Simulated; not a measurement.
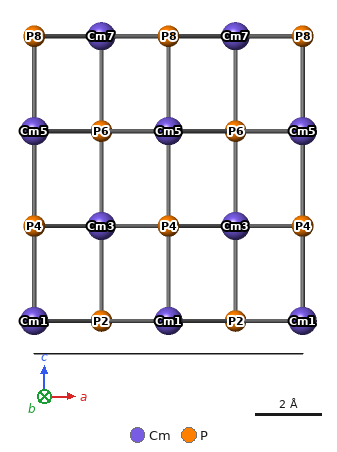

This is the input geometry for a relaxation of a slab of composition CmP (cut from the Fm-3m phase). A ball-and-stick model of the 2 × 2 repeat of the cell, outlined in the plane, without the vacuum, seen along the b axis.

The slab is the (1 0 0) face of CmP.

Computed with an electronic-structure code, DFT PBE+U, scalar-relativistic, plane waves, PAW.

Input
```yaml
crystal:
  lattice:
    - [4.1021627986, 0.0, 0.0]
    - [0.0, 4.1021627986, 0.0]
    - [0.0, 0.0, 23.7020013972]
  atoms:
    - { symbol: Cm, position: [0.0, 0.0, 0.3164289747], spin: 7.48 }
    - { symbol: P, position: [0.5, 0.5, 0.3164289747], spin: -0.16 }
    - { symbol: Cm, position: [0.5, 0.5, 0.4388096582], spin: 7.48 }
    - { symbol: P, position: [0.0, 0.0, 0.4388096582], spin: -0.16 }
    - { symbol: Cm, position: [0.0, 0.0, 0.5611903418], spin: 7.48 }
    - { symbol: P, position: [0.5, 0.5, 0.5611903418], spin: -0.16 }
    - { symbol: Cm, position: [0.5, 0.5, 0.6835710253], spin: 7.48 }
    - { symbol: P, position: [0.0, 0.0, 0.6835710253], spin: -0.16 }
basis:
  ecutwfc: 420
kpoints:
  mp_grid: { grid: [7, 7, 1] }
hamiltonian:
  xc: pbe
  hubbard: { sites: [{ species: Cm, l: f, u_eff: 4.0 }] }
scf:
  occupations: { method: gaussian, width: 0.1 }
  lower_state_search: "off"
output:
  forces: true
  eigenvalues: true
  populations: true
  write_density: true
  write_potential: true
  elf: true
  volumetric_format: npy
magnetization:
  spin_polarized: true
relax:
  adjacent_minimum: "off"
  f_tol: 0.02
  max_steps: 60
efield:
  axis: 3
  dipole_correction: true
  ramp_width: 0.04
checkpoint:
  read: start.run
  write: ck
  compress: false
  write_wavefunctions: false
  write_every: 100000
```

Command:
```bash
dft run input.yaml --threads 4 --pin off --max-ram 10240MiB --backend cpu --events-out ev --progress --plain --runs-dir out
```

### What does the optimiser find from here?

The largest moves relative to the structure's centre, 0.091 Å, are those of Cm1 and Cm7. Cm1 goes along the normal (+c). By element the largest moves are Cm 0.091 Å, P 0.021 Å. The cell stays as it was. Some distances before and after: Cm1–P4 2.901 → 2.816 Å, Cm5–P8 2.901 → 2.914 Å. Bond angles that change, for instance: Cm1–P2–Cm1 180.0° → 175.6°, P2–Cm1–P2 180.0° → 175.6°, P2–Cm1–P4 90.0° → 92.2°. After 2 accepted moves (3 points after the start) the energy has fallen by 59.7 meV per cell of the calculation. Largest force component: 0.59 eV/Å at the start, 0.017 eV/Å at the end. The line search rejected the trial step at point 1 of the run, counted from 0. The run may lie on a higher electronic state than the lowest, so the end point isn't shown to be the ground-state structure.

History of the run:

```json
{"step": "0", "E − E(0), meV/atom": "0.00", "largest force component, eV/Å": "0.5874", "note": ""}
{"step": "1", "E − E(0), meV/atom": "7.21", "largest force component, eV/Å": "0.9306", "note": "rejected"}
{"step": "2", "E − E(0), meV/atom": "-7.43", "largest force component, eV/Å": "0.0390", "note": ""}
{"step": "3", "E − E(0), meV/atom": "-7.46", "largest force component, eV/Å": "0.0167", "note": ""}
```

Final geometry:

```xyz
8
Lattice="4.1022 0.0000 0.0000 0.0000 4.1022 0.0000 0.0000 0.0000 23.7020" Properties=species:S:1:pos:R:3 pbc="T T T"
Cm    0.0000    0.0000    7.5910
P     2.0511    2.0511    7.4785
Cm    2.0511    2.0511   10.3927
P     0.0000    0.0000   10.4071
Cm    0.0000    0.0000   13.3093
P     2.0511    2.0511   13.2949
Cm    2.0511    2.0511   16.1110
P     0.0000    0.0000   16.2235
```

After the run, drawn alike:

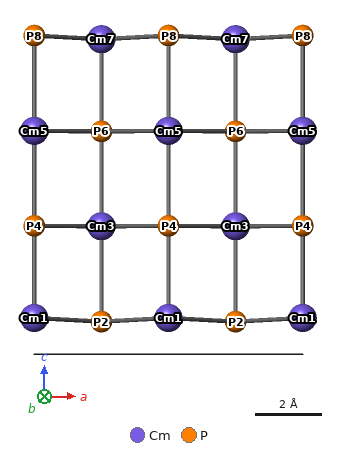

Time and hardware: the PBE+U relaxation behind this (8 atoms in its input) took 38 s (wall time) on 4 threads of Intel Xeon 6975P-C (Granite Rapids), with a peak memory of 1.4 GiB. The host was shared, and the program was a development build.
